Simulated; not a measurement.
**Run report: BSiH$_{7}$O, nudged elastic band**

System: BSiH$_{7}$O.
Method: RKS B3LYP/def2-SVP.

It belongs to a series of runs on one base structure; here: band between the two ends. Figures and captions count atoms from 1; the log counts them from 0 in places.

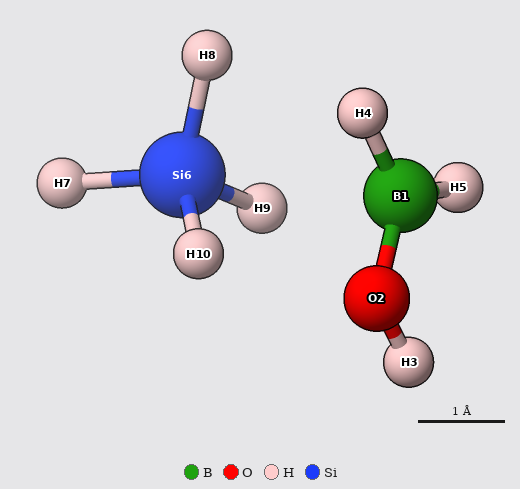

Figure 1. The structure as given in the input (ball-and-stick view, seen at a tilt; atoms are numbered from 1 in the order of the input). Bond lengths as drawn: B–H 1.21 Å, B–O 1.35 Å, H–O 0.97 Å and H–Si 1.49 Å.

### Input file
```yaml
crystal:
  periodic: [false, false, false]
  atoms:
    - { symbol: B, position_ang: [-0.06004, -0.849577, 0.000942] }
    - { symbol: O, position_ang: [-0.179308, -1.526877, 1.159279] }
    - { symbol: H, position_ang: [-1.057411, -1.473156, 1.558435] }
    - { symbol: H, position_ang: [1.01947, -0.882723, -0.537168] }
    - { symbol: H, position_ang: [-1.000327, -0.245401, -0.47011] }
    - { symbol: Si, position_ang: [0.179201, 3.147668, 1.190612] }
    - { symbol: H, position_ang: [0.878215, 4.140153, 2.055622] }
    - { symbol: H, position_ang: [0.87904, 3.04449, -0.120503] }
    - { symbol: H, position_ang: [-1.229669, 3.583326, 0.972218] }
    - { symbol: H, position_ang: [0.183129, 1.816796, 1.863371] }
basis:
  gaussian: { orbitals: def2-SVP }
hamiltonian:
  xc: b3lyp
neb:
  order_check: false
  images: 5
  f_tol: 0.05
  max_iterations: 60
  final_atoms:
    - { symbol: B, position_ang: [0.13923738, 0.38899156, 0.12290478] }
    - { symbol: O, position_ang: [-0.30221672, -0.43597325, 1.54629321] }
    - { symbol: H, position_ang: [-1.19671613, -0.17669305, 1.82235473] }
    - { symbol: H, position_ang: [1.25668249, -0.03913996, -0.08003164] }
    - { symbol: H, position_ang: [-0.69970573, -0.00150362, -0.66271685] }
    - { symbol: Si, position_ang: [0.05202512, 2.37608586, 0.5536428] }
    - { symbol: H, position_ang: [0.94229724, 2.76068048, 1.70895958] }
    - { symbol: H, position_ang: [0.44682409, 3.24815546, -0.59830691] }
    - { symbol: H, position_ang: [-1.32023749, 2.82686771, 0.98564551] }
    - { symbol: H, position_ang: [0.29410975, -0.1927722, 2.27395279] }
  initial_path:
    images:
      - { positions_ang: [[-0.06004, -0.849577, 0.000942], [-0.179308, -1.526877, 1.159279], [-1.057411, -1.473156, 1.558435], [1.01947, -0.882723, -0.537168], [-1.000327, -0.245401, -0.47011], [0.179201, 3.147668, 1.190612], [0.878215, 4.140153, 2.055622], [0.87904, 3.04449, -0.120503], [-1.229669, 3.583326, 0.972218], [0.183129, 1.816796, 1.863371]] }
      - { positions_ang: [[-0.03461937, -0.5652595, -0.00061336], [-0.12060113, -1.01913345, 1.35823763], [-1.00970549, -1.07973993, 1.73298185], [1.03071135, -0.58410081, -0.55387517], [-1.00276031, -0.16414896, -0.5167656], [0.15073137, 2.80977741, 1.0321351], [0.80379681, 3.48466222, 2.05788828], [0.89684496, 3.00349087, -0.14163197], [-1.23825726, 3.28605108, 0.8928212], [0.13615907, 1.58310006, 1.81152006]] }
      - { positions_ang: [[-0.00919873, -0.280942, -0.00216872], [-0.06189425, -0.51138989, 1.55719626], [-0.96199999, -0.68632386, 1.9075287], [1.0419527, -0.28547861, -0.57058234], [-1.00519361, -0.08289692, -0.56342121], [0.12226173, 2.47188681, 0.87365819], [0.72937862, 2.82917143, 2.06015455], [0.91464992, 2.96249174, -0.16276094], [-1.24684553, 2.98877617, 0.81342439], [0.08918914, 1.34940412, 1.75966911]] }
      - { positions_ang: [[0.0162219, 0.0033755, -0.00372408], [-0.00318738, -0.00364634, 1.75615488], [-0.91429448, -0.29290778, 2.08207555], [1.05319404, 0.01314358, -0.58728951], [-1.00762692, -0.00164488, -0.61007681], [0.0937921, 2.13399622, 0.71518129], [0.65496044, 2.17368065, 2.06242083], [0.93245488, 2.92149261, -0.18388991], [-1.25543379, 2.69150125, 0.73402759], [0.0422192, 1.11570818, 1.70781817]] }
      - { positions_ang: [[0.05722706, 0.13191418, 0.03848554], [-0.10286382, -0.14775531, 1.68620099], [-1.00843503, -0.25416954, 1.99550194], [1.12102352, -0.00428426, -0.41820356], [-0.90498652, -0.00159779, -0.62762349], [0.07986977, 2.21469277, 0.66133513], [0.75073937, 2.36934726, 1.94460041], [0.77057795, 3.03038023, -0.32202891], [-1.27703502, 2.7366234, 0.81790023], [0.12618272, 0.67954805, 1.89652971]] }
      - { positions_ang: [[0.09823222, 0.26045287, 0.08069516], [-0.20254027, -0.29186428, 1.6162471], [-1.10257558, -0.2154313, 1.90892834], [1.18885301, -0.02171211, -0.2491176], [-0.80234612, -0.0015507, -0.64517017], [0.06594744, 2.29538932, 0.60748896], [0.84651831, 2.56501387, 1.82678], [0.60870102, 3.13926784, -0.46016791], [-1.29863626, 2.78174556, 0.90177287], [0.21014623, 0.24338792, 2.08524125]] }
      - { positions_ang: [[0.13923738, 0.38899156, 0.12290478], [-0.30221672, -0.43597325, 1.54629321], [-1.19671613, -0.17669305, 1.82235473], [1.25668249, -0.03913996, -0.08003164], [-0.69970573, -0.00150362, -0.66271685], [0.05202512, 2.37608586, 0.5536428], [0.94229724, 2.76068048, 1.70895958], [0.44682409, 3.24815546, -0.59830691], [-1.32023749, 2.82686771, 0.98564551], [0.29410975, -0.1927722, 2.27395279]] }
```

Run on 2 threads of Arm Neoverse V2, 24 GiB of memory available, shared host.

Launch command:
```bash
dft run input.yaml --threads 2 --pin off --max-ram 3072MiB --backend cpu --events-out ev --progress --plain --runs-dir out
```

### The program's output
```
Engine: dft, aarch64-unknown-linux-gnu
Functional definition: B3LYP
  parameter a0 = 0.2
  parameter ax = 0.72
  parameter ac = 0.81
  exchange = (1 - a0 - ax)*slater_x + ax*b88_x + a0*exact_x
  correlation = (1 - ac)*vwn_rpa_c + ac*lyp_c
864 factors; integrals over basis functions are off by at most 3.1e-4 eV
mean field evaluation 1: about -10708.0946 eV, gradient 4.3e1 eV
mean field evaluation 2: about -10702.1884 eV, gradient 7.2e1 eV
mean field evaluation 4: about -10711.6368 eV, gradient 1.5e0 eV
mean field evaluation 8: about -10711.6608 eV, gradient 1.1e-2 eV
mean field -10711.66077865 eV, -393.6462729909 hartree, gradient 2.5e-5 eV, S^2 0.000000; 0 other end points of the search recorded, 0 dependent functions left out
the calculation of the forces begins
reference -10711.66105354 eV, -393.6462830930 hartree; 17, 17 occupied and 64, 64 virtual orbitals, 864 factors
866 factors; integrals over basis functions are off by at most 7.9e-4 eV
mean field evaluation 16: about -10710.3763 eV, gradient 6.0e0 eV
mean field -10710.47602864 eV, -393.6027342309 hartree, gradient 3.3e-5 eV, S^2 0.000000; 0 other end points of the search recorded, 0 dependent functions left out
[... from here on the field's lines of each further geometry are left out, up to the last ...]
NEB iter   1: max|band force component| = 9.195e0 eV/Å  barrier→ = 5.0961 eV  barrier← = 3.9114 eV  Δτ_max = 0.2000 Å  (163 SCF iters)
NEB iter   2: max|band force component| = 2.858e0 eV/Å  barrier→ = 3.1045 eV  barrier← = 1.9198 eV  Δτ_max = 0.2000 Å  (141 SCF iters)
NEB iter   3: max|band force component| = 1.603e0 eV/Å  barrier→ = 2.8287 eV  barrier← = 1.6439 eV  Δτ_max = 0.2000 Å  (137 SCF iters)
NEB iter   4: max|band force component| = 2.621e0 eV/Å  barrier→ = 2.5896 eV  barrier← = 1.4049 eV  Δτ_max = 0.0993 Å  (136 SCF iters)
NEB iter   5: max|band force component| = 2.873e0 eV/Å  barrier→ = 2.3640 eV  barrier← = 1.1792 eV  Δτ_max = 0.0500 Å  (130 SCF iters)
NEB iter   6: max|band force component| = 1.841e0 eV/Å  barrier→ = 2.0984 eV  barrier← = 0.9136 eV  Δτ_max = 0.0995 Å  (136 SCF iters)
NEB iter   7: max|band force component| = 1.326e0 eV/Å  barrier→ = 1.7476 eV  barrier← = 0.5628 eV  Δτ_max = 0.1654 Å  (131 SCF iters)
NEB iter   8: max|band force component| = 7.844e-1 eV/Å  barrier→ = 1.5913 eV  barrier← = 0.4065 eV  Δτ_max = 0.0799 Å  (131 SCF iters)
NEB iter   9: max|band force component| = 1.010e0 eV/Å  barrier→ = 1.5325 eV  barrier← = 0.3478 eV  CI = image 4  Δτ_max = 0.2000 Å  (131 SCF iters)
NEB iter  10: max|band force component| = 2.311e0 eV/Å  barrier→ = 1.8322 eV  barrier← = 0.6475 eV  CI = image 4  Δτ_max = 0.1011 Å  (131 SCF iters)
NEB iter  11: max|band force component| = 1.951e0 eV/Å  barrier→ = 1.9969 eV  barrier← = 0.8122 eV  CI = image 4  Δτ_max = 0.2000 Å  (127 SCF iters)
NEB iter  12: max|band force component| = 8.774e-1 eV/Å  barrier→ = 2.1637 eV  barrier← = 0.9789 eV  CI = image 4  Δτ_max = 0.1963 Å  (130 SCF iters)
NEB iter  13: max|band force component| = 1.273e0 eV/Å  barrier→ = 2.4004 eV  barrier← = 1.2156 eV  CI = image 4  Δτ_max = 0.1007 Å  (130 SCF iters)
NEB iter  14: max|band force component| = 1.086e0 eV/Å  barrier→ = 2.3547 eV  barrier← = 1.1699 eV  CI = image 4  Δτ_max = 0.0981 Å  (126 SCF iters)
NEB iter  15: max|band force component| = 2.542e-1 eV/Å  barrier→ = 2.2848 eV  barrier← = 1.1001 eV  CI = image 4  Δτ_max = 0.0491 Å  (132 SCF iters)
NEB iter  16: max|band force component| = 1.247e-1 eV/Å  barrier→ = 2.2792 eV  barrier← = 1.0945 eV  CI = image 4  Δτ_max = 0.0600 Å  (127 SCF iters)
NEB iter  17: max|band force component| = 1.273e-1 eV/Å  barrier→ = 2.2734 eV  barrier← = 1.0887 eV  CI = image 4  Δτ_max = 0.0300 Å  (133 SCF iters)
NEB iter  18: max|band force component| = 1.031e-1 eV/Å  barrier→ = 2.2702 eV  barrier← = 1.0855 eV  CI = image 4  Δτ_max = 0.0300 Å  (135 SCF iters)
NEB iter  19: max|band force component| = 2.251e-1 eV/Å  barrier→ = 2.2665 eV  barrier← = 1.0818 eV  CI = image 4  Δτ_max = 0.0150 Å  (136 SCF iters)
NEB iter  20: max|band force component| = 5.786e-2 eV/Å  barrier→ = 2.2647 eV  barrier← = 1.0800 eV  CI = image 4  Δτ_max = 0.0300 Å  (130 SCF iters)
NEB iter  21: max|band force component| = 4.792e-2 eV/Å  barrier→ = 2.2611 eV  barrier← = 1.0763 eV  CI = image 4  Δτ_max = 0.0600 Å  (134 SCF iters)
NEB iter  22: max|band force component| = 9.783e-2 eV/Å  barrier→ = 2.2539 eV  barrier← = 1.0691 eV  CI = image 4  Δτ_max = 0.1200 Å  (26 SCF iters)
NEB iter  23: max|band force component| = 1.302e-1 eV/Å  barrier→ = 2.2412 eV  barrier← = 1.0564 eV  CI = image 4  Δτ_max = 0.1201 Å  (129 SCF iters)
NEB iter  24: max|band force component| = 1.159e-1 eV/Å  barrier→ = 2.2324 eV  barrier← = 1.0477 eV  CI = image 4  Δτ_max = 0.1199 Å  (129 SCF iters)
NEB iter  25: max|band force component| = 9.490e-2 eV/Å  barrier→ = 2.2284 eV  barrier← = 1.0436 eV  CI = image 4  Δτ_max = 0.1196 Å  (129 SCF iters)
NEB iter  26: max|band force component| = 9.005e-2 eV/Å  barrier→ = 2.2269 eV  barrier← = 1.0421 eV  CI = image 4  Δτ_max = 0.0600 Å  (132 SCF iters)
NEB iter  27: max|band force component| = 1.427e-1 eV/Å  barrier→ = 2.2268 eV  barrier← = 1.0420 eV  CI = image 4  Δτ_max = 0.0300 Å  (131 SCF iters)
NEB iter  28: max|band force component| = 2.069e-1 eV/Å  barrier→ = 2.2263 eV  barrier← = 1.0416 eV  CI = image 4  Δτ_max = 0.0150 Å  (136 SCF iters)
NEB iter  29: max|band force component| = 6.104e-2 eV/Å  barrier→ = 2.2261 eV  barrier← = 1.0413 eV  CI = image 4  Δτ_max = 0.0299 Å  (125 SCF iters)
the calculation of the forces begins
reference -10710.41059640 eV, -393.6003296408 hartree; 17, 17 occupied and 64, 64 virtual orbitals, 865 factors
864 factors; integrals over basis functions are off by at most 1.2e-3 eV
mean field evaluation 1152: about -10709.4347 eV, gradient 1.5e-2 eV
mean field -10709.43470250 eV, -393.5644662014 hartree, gradient 7.3e-5 eV, S^2 0.000000; 1 other end points of the search recorded, 0 dependent functions left out
the calculation of the forces begins
reference -10709.43494651 eV, -393.5644751685 hartree; 17, 17 occupied and 64, 64 virtual orbitals, 864 factors
NEB iter  30: max|band force component| = 2.496e-2 eV/Å  barrier→ = 2.2261 eV  barrier← = 1.0413 eV  CI = image 4  Δτ_max = 0.0000 Å  (234 SCF iters)
```

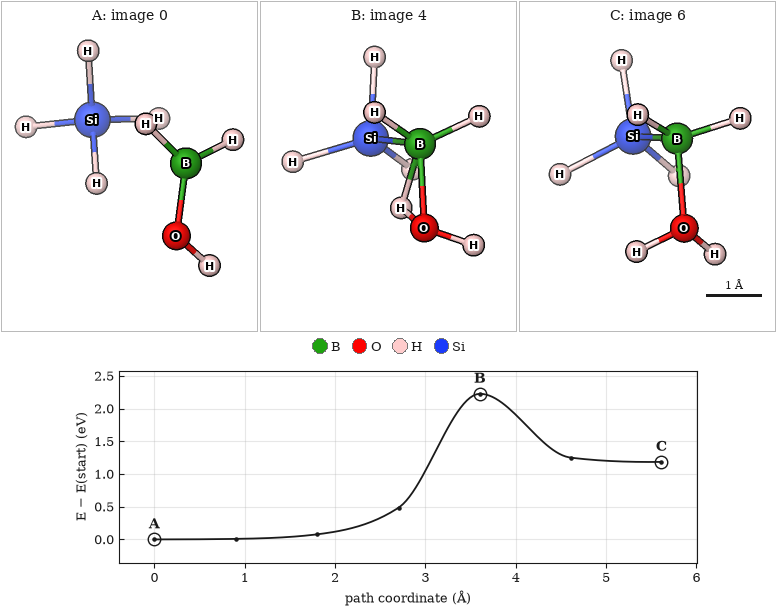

Figure 2. Images of the last band (counted from 0; ball-and-stick, seen at a tilt) above the energy along the path; the line is a cubic interpolation that uses the forces. The highest image is number 4, 2.226 eV above the start and 1.041 eV above the end (the climbing image); the end lies 1.185 eV above the start. The path is 5.61 Å long. The band converged in 30 iterations.

```
Total energy: -10709.43494651 eV, -393.5644751685 hartree
Atom 0 at     0.161491     0.223047     0.319802 Å, force     0.005478     0.000608    -0.003970 eV/Å
Atom 1 at    -0.184344    -0.556729     1.663690 Å, force    -0.006264     0.002837     0.004200 eV/Å
Atom 2 at    -1.110381    -0.837656     1.627445 Å, force     0.001581    -0.005012    -0.000351 eV/Å
Atom 3 at     1.327546     0.102840     0.039045 Å, force    -0.002536    -0.000338    -0.001742 eV/Å
Atom 4 at    -0.681059     0.097027    -0.537834 Å, force    -0.001123     0.001257     0.001539 eV/Å
Atom 5 at     0.065712     2.370321     0.765622 Å, force    -0.000290     0.001545     0.000307 eV/Å
Atom 6 at     1.084173     2.919991     1.710400 Å, force    -0.000268     0.000382     0.000664 eV/Å
Atom 7 at     0.420057     2.781116    -0.623584 Å, force     0.000625    -0.000354     0.000177 eV/Å
Atom 8 at    -1.260653     2.971909     1.112364 Å, force     0.000293    -0.001401    -0.001009 eV/Å
Atom 9 at    -0.210241     0.682833     1.595747 Å, force     0.002504     0.000477     0.000185 eV/Å
Dipole moment:    -0.369354    -0.084681     0.185284 e Å
this run last wrote the band of iteration 30 to [file]; this run last wrote the band within `neb.f_tol` of iteration 21 to [file]
```

### The last band as extended XYZ (Å, eV, eV/Å)
```
10
Properties=species:S:1:pos:R:3:forces:R:3 image=0 energy=-10711.66078
B    -0.0600   -0.8496    0.0009   -0.0167   0.0099  -0.0277
O    -0.1793   -1.5269    1.1593    0.0137  -0.0162   0.0282
H    -1.0574   -1.4732    1.5584    0.0013   0.0095  -0.0133
H     1.0195   -0.8827   -0.5372   -0.0089  -0.0010   0.0067
H    -1.0003   -0.2454   -0.4701    0.0119  -0.0019   0.0058
Si    0.1792    3.1477    1.1906    0.0013   0.0021  -0.0011
H     0.8782    4.1402    2.0556   -0.0019  -0.0028  -0.0005
H     0.8790    3.0445   -0.1205   -0.0004   0.0006   0.0028
H    -1.2297    3.5833    0.9722    0.0006   0.0000  -0.0002
H     0.1831    1.8168    1.8634   -0.0009  -0.0002  -0.0008
10
Properties=species:S:1:pos:R:3:forces:R:3 image=1 energy=-10711.65256
B     0.0380   -0.6749    0.1188    0.0134  -0.0158   0.0055
O    -0.2456   -1.4383    1.1932   -0.0191   0.0046  -0.0084
H    -1.1883   -1.4756    1.4011    0.0034  -0.0194   0.0089
H     1.2014   -0.5808   -0.1850   -0.0034  -0.0049  -0.0136
H    -0.8419   -0.1234   -0.5066    0.0012  -0.0038  -0.0039
Si    0.1318    3.0121    1.1275    0.0008   0.0057   0.0013
H     1.0783    3.9033    1.8558   -0.0055   0.0110   0.0008
H     0.5454    2.8950   -0.2983    0.0045   0.0035   0.0031
H    -1.2472    3.5732    1.2028   -0.0010   0.0146   0.0003
H     0.1404    1.6642    1.7635    0.0056   0.0046   0.0060
10
Properties=species:S:1:pos:R:3:forces:R:3 image=2 energy=-10711.58290
B     0.1129   -0.4581    0.2233    0.0243  -0.0674  -0.0205
O    -0.1956   -1.1869    1.3176   -0.0248  -0.0443  -0.0244
H    -1.1468   -1.2823    1.4552    0.0019  -0.0690  -0.0049
H     1.2848   -0.2608    0.0132   -0.0029  -0.0495  -0.0210
H    -0.7465   -0.0511   -0.5285   -0.0060  -0.0382   0.0001
Si    0.0646    2.8081    1.0319    0.0057   0.0578   0.0172
H     1.1570    3.4574    1.8067   -0.0036   0.0742   0.0021
H     0.4223    2.7571   -0.4127   -0.0015   0.0090   0.0191
H    -1.2193    3.5419    1.2093    0.0062   0.0763   0.0015
H    -0.1212    1.4295    1.5567    0.0004   0.0512   0.0309
10
Properties=species:S:1:pos:R:3:forces:R:3 image=3 energy=-10711.17530
B     0.1369   -0.1721    0.3444   -0.0216  -0.4668   0.0456
O    -0.1850   -0.9170    1.4511    0.0341  -0.3808  -0.2307
H    -1.1396   -0.9887    1.5713    0.0098  -0.1810  -0.0097
H     1.3106    0.0166    0.1174   -0.0228  -0.0940   0.0587
H    -0.6828    0.0907   -0.5132   -0.0318  -0.0277   0.0498
Si    0.0481    2.5652    0.9081   -0.0336   0.2220   0.1499
H     1.1100    3.1075    1.7898    0.0332   0.2411   0.0399
H     0.4469    2.6808   -0.5217   -0.0238  -0.1270   0.0857
H    -1.2755    3.2027    1.1206   -0.0313   0.2567   0.0195
H    -0.1573    1.1690    1.4048    0.0878   0.5576  -0.2086
10
Properties=species:S:1:pos:R:3:forces:R:3 image=4 energy=-10709.43470
B     0.1615    0.2230    0.3198    0.0055   0.0006  -0.0040
O    -0.1843   -0.5567    1.6637   -0.0063   0.0028   0.0042
H    -1.1104   -0.8377    1.6274    0.0016  -0.0050  -0.0004
H     1.3275    0.1028    0.0390   -0.0025  -0.0003  -0.0017
H    -0.6811    0.0970   -0.5378   -0.0011   0.0013   0.0015
Si    0.0657    2.3703    0.7656   -0.0003   0.0015   0.0003
H     1.0842    2.9200    1.7104   -0.0003   0.0004   0.0007
H     0.4201    2.7811   -0.6236    0.0006  -0.0004   0.0002
H    -1.2607    2.9719    1.1124    0.0003  -0.0014  -0.0010
H    -0.2102    0.6828    1.5957    0.0025   0.0005   0.0002
10
Properties=species:S:1:pos:R:3:forces:R:3 image=5 energy=-10710.41034
B     0.1496    0.3924    0.1807    0.0062   0.0425  -0.0313
O    -0.2053   -0.4121    1.6394   -0.0106   0.0486   0.0037
H    -1.1091   -0.7620    1.6016   -0.0002   0.0151  -0.0220
H     1.2494   -0.0188   -0.1152   -0.0039  -0.0279  -0.0240
H    -0.7497    0.0255   -0.5505    0.0058  -0.0242  -0.0100
Si    0.1218    2.3888    0.5696    0.0076   0.0046  -0.0617
H     1.1374    2.8273    1.5930   -0.0088  -0.0157  -0.0173
H     0.4073    3.1416   -0.6884    0.0075   0.0965  -0.0150
H    -1.1874    2.9076    1.1102    0.0049  -0.0232  -0.0244
H    -0.2017    0.2645    2.3325   -0.0085  -0.1163   0.2019
10
Properties=species:S:1:pos:R:3:forces:R:3 image=6 energy=-10710.47603
B     0.1392    0.3890    0.1229   -0.0101  -0.0047  -0.0030
O    -0.3022   -0.4360    1.5463    0.0080   0.0179   0.0283
H    -1.1967   -0.1767    1.8224    0.0184  -0.0034  -0.0056
H     1.2567   -0.0391   -0.0800   -0.0010  -0.0004   0.0016
H    -0.6997   -0.0015   -0.6627    0.0051   0.0008  -0.0014
Si    0.0520    2.3761    0.5536    0.0072   0.0079  -0.0020
H     0.9423    2.7607    1.7090   -0.0045  -0.0012  -0.0049
H     0.4468    3.2482   -0.5983   -0.0053  -0.0067   0.0105
H    -1.3202    2.8269    0.9856    0.0042  -0.0019  -0.0007
H     0.2941   -0.1928    2.2740   -0.0221  -0.0085  -0.0228
```

### Key numbers

| quantity | value |
| --- | --- |
| outcome | converged |
| highest image above the start | 2.226 eV |
| highest image above the end | 1.041 eV |
| wall time | 2.8 min (CPU time 5.4 min) |
| peak memory | 0.15 GiB |

Whether the highest image is a saddle point, and of what order, was not checked.
